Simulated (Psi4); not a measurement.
**M06-2X/6-31G(d) (spherical functions) run of C3H3NS (thiazole)**

Aim: the energy change on altering one bond length of C3H3NS (thiazole) at M06-2X/6-31G* (spherical functions), from 2 runs. 

The results are computed with Psi4 1.11.

1 further run of the same task is left out (set aside as unsound or not needed).

**1. Starting point**

C3H3NS has 8 atoms, charge 0, and is taken as a singlet. As SMILES, `c1cscn1`. The coordinates come from a PBE0-D4/def2-TZVP relaxation.

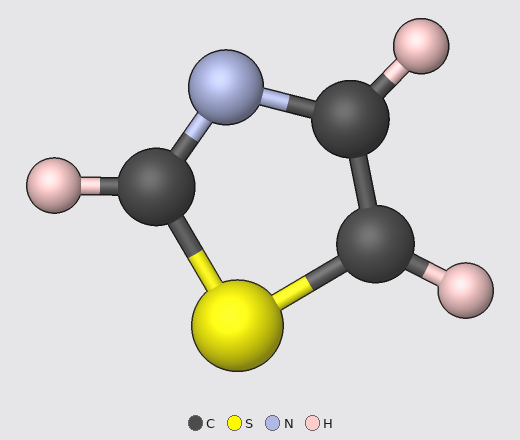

Viewed from a chosen angle; carbon dark grey, sulfur yellow, nitrogen light blue, hydrogen pink.

**2. Energy and gradient at M06-2X/6-31G(d) (spherical functions)**

input.inp reads:

```
memory 1600 mb

molecule m {
  0 1
  C     -0.315900     0.794600     0.466600
  C      0.996500     0.480400     0.288700
  S      1.117900    -0.982000    -0.578300
  C     -0.594400    -1.067400    -0.640100
  N     -1.212700    -0.085900    -0.061700
  H     -0.675700     1.673200     0.985500
  H      1.870300     1.021500     0.615600
  H     -1.093800    -1.891400    -1.132100
  units angstrom
  symmetry c1
}

set globals {
  basis 6-31G*
  reference rks
  puream true
  e_convergence 1e-09
  d_convergence 1e-08
  scf_type pk
  dft_radial_points 99
  dft_spherical_points 590
}

e = gradient('m06-2x')
```

Launch:

```sh
$ psi4 -i input.inp -o input.out -n 1
```

input.out:

```text
[...]
  Running in c1 symmetry.
[...]
  Nuclear repulsion =  206.486931293216486
[...]
  Multiplicity = 1
[...]
  Nalpha       = 22
  Nbeta        = 22
[...]
    Number of basis functions: 80
[...]
   @RKS iter   1:  -568.77322570138517    7.08313e-02   6.71600e-03 ADIIS/DIIS
[...]
   @RKS iter  13:  -568.93294106471001   -6.82121e-13   6.16561e-09 DIIS
[...]
    Orbital Energies [Eh]
    ---------------------
    Doubly Occupied:
       1A    -89.940556     2A    -14.762778     3A    -10.606800
       4A    -10.577707     5A    -10.575458     6A     -8.304019
       7A     -6.221544     8A     -6.219375     9A     -6.217592
      10A     -1.078295    11A     -0.899582    12A     -0.838435
      13A     -0.675094    14A     -0.650701    15A     -0.586972
      16A     -0.494258    17A     -0.486079    18A     -0.479287
      19A     -0.426926    20A     -0.341204    21A     -0.339817
      22A     -0.304573
[...]
  @RKS Final Energy:  -568.93294106471001
   => Energetics <=
    Nuclear Repulsion Energy =            206.4869312932164860
    One-Electron Energy =               -1189.2661267580931508
    Two-Electron Energy =                 437.7200155821964245
    DFT Exchange-Correlation Energy =     -23.8737611820298383
    Empirical Dispersion Energy =           0.0000000000000000
    VV10 Nonlocal Energy =                  0.0000000000000000
    Total Energy =                       -568.9329410647101213
[...]
 Multipole Moments:
 ------------------------------------------------------------------------------------
     Multipole            Electronic (a.u.)      Nuclear  (a.u.)        Total (a.u.)
 ------------------------------------------------------------------------------------
 L = 1.  Multiply by 2.5417464519 to convert [e a0] to [Debye]
 Dipole X            :          1.1437111           -0.5362918            0.6074193
 Dipole Y            :         -1.7162297            1.7049247           -0.0113050
 Dipole Z            :         -1.0111030            1.0084070           -0.0026960
 Magnitude           :                                                    0.6075304
[...]
  -Total Gradient:
     Atom            X                  Y                   Z
    ------   -----------------  -----------------  -----------------
       1       -0.002459304406    -0.005060066041    -0.003010308834
       2       -0.001153129119    -0.004889096064    -0.002913543428
       3       -0.009416380121     0.007327806270     0.004283147859
       4        0.005054436603     0.000413333348     0.000267301018
       5        0.007806213110     0.002820236111     0.001725892083
       6        0.000420933259    -0.000545112597    -0.000326658980
       7       -0.000704319847    -0.000644233221    -0.000379949075
       8        0.000488538249     0.000593575567     0.000364072384
[...]
```

Wall time 37 s (1 thread of Intel Xeon Platinum 8488C (Sapphire Rapids), shared host); peak memory 1.1 GiB.

**3. The distorted shape: a single-point energy at M06-2X/6-31G(d) (spherical functions)**

input.dat reads:

```
memory 1.6 GB

molecule mol {
  0 1
  C     -0.25703299     0.67149528     0.39150212
  C      2.22304358     0.07774333     0.05531984
  S      2.45245633    -2.68579215    -1.58307271
  C     -0.78332171    -2.84717476    -1.69985778
  N     -1.95173938    -0.99240857    -0.60684019
  H     -1.27688794     3.16188975     1.86232510
  H      3.87428627     1.10027414     0.67307131
  H     -1.72705094    -4.40430909    -2.62960304
  units bohr
  symmetry c1
  no_reorient
  no_com
}

set reference rks
set puream true
set e_convergence 1e-09
set d_convergence 1e-08
set scf_type pk
set dft_radial_points 99
set dft_spherical_points 590

e_tot, wfn = energy("m06-2x/6-31G*", return_wfn=True)
```

Launch:

```sh
$ psi4 -n 1 input.dat output.dat
```

output.dat:

```text
[...]
  Running in c1 symmetry.
[...]
  Nuclear repulsion =  204.444067911327579
[...]
  Multiplicity = 1
[...]
  Nalpha       = 22
  Nbeta        = 22
[...]
    Number of basis functions: 80
[...]
   @RKS iter   1:  -568.67305630122223   -2.17948e-02   6.94652e-03 DIIS/ADIIS
[...]
   @RKS iter  14:  -568.85076259707171   -9.09495e-13   3.71962e-09 DIIS
[...]
    Orbital Energies [Eh]
    ---------------------
    Doubly Occupied:
       1A    -89.945526     2A    -14.771019     3A    -10.615837
       4A    -10.613260     5A    -10.583432     6A     -8.308954
       7A     -6.226479     8A     -6.224323     9A     -6.222434
      10A     -1.084263    11A     -0.904722    12A     -0.833241
      13A     -0.678679    14A     -0.633782    15A     -0.574959
      16A     -0.490821    17A     -0.483406    18A     -0.467864
      19A     -0.388184    20A     -0.345777    21A     -0.341053
      22A     -0.307888
[...]
  @RKS Final Energy:  -568.85076259707171
   => Energetics <=
    Nuclear Repulsion Energy =            204.4440679113275792
    One-Electron Energy =               -1185.0280971969077655
    Two-Electron Energy =                 435.5452704059960070
    DFT Exchange-Correlation Energy =     -23.8120037174875847
    Empirical Dispersion Energy =           0.0000000000000000
    VV10 Nonlocal Energy =                  0.0000000000000000
    Total Energy =                       -568.8507625970717072
[...]
 Multipole Moments:
 ------------------------------------------------------------------------------------
     Multipole            Electronic (a.u.)      Nuclear  (a.u.)        Total (a.u.)
 ------------------------------------------------------------------------------------
 L = 1.  Multiply by 2.5417464519 to convert [e a0] to [Debye]
 Dipole X            :        -32.9048989           33.5436063            0.6387074
 Dipole Y            :         62.5140407          -62.6492965           -0.1352558
 Dipole Z            :         37.1134251          -37.1894662           -0.0760411
 Magnitude           :                                                    0.6572849
[...]
```

It took 32 s on 1 thread of Intel Xeon Platinum 8488C (Sapphire Rapids), shared host; peak memory 1 GiB.

**4. Results**

Level: M06-2X/6-31G* (spherical functions).

```
                                                         quantity          value
                                        first shape: total energy  -568.93294 Eh
                                       first shape: dipole moment         1.54 D
                                         first shape: HOMO energy       -8.29 eV
                                         first shape: LUMO energy        0.42 eV
                                       first shape: HOMO–LUMO gap        8.71 eV
                            first shape: largest force on an atom     0.652 eV/Å
                                    distorted shape: total energy  -568.85076 Eh
                                   distorted shape: dipole moment         1.67 D
                                     distorted shape: HOMO energy       -8.38 eV
                                     distorted shape: LUMO energy        0.33 eV
                                   distorted shape: HOMO–LUMO gap        8.70 eV
energy change with the C1–H6 bond stretched from 1.082 to 1.623 Å       2.236 eV
```

In words: With the C1–H6 bond stretched from 1.082 to 1.623 Å the energy rises by 2.24 eV (52 kcal/mol). The first shape isn't relaxed at this level, so the change isn't measured from a minimum. The largest force (first shape) is 0.65 eV/Å: the shape isn't a stationary point for this species at this level.
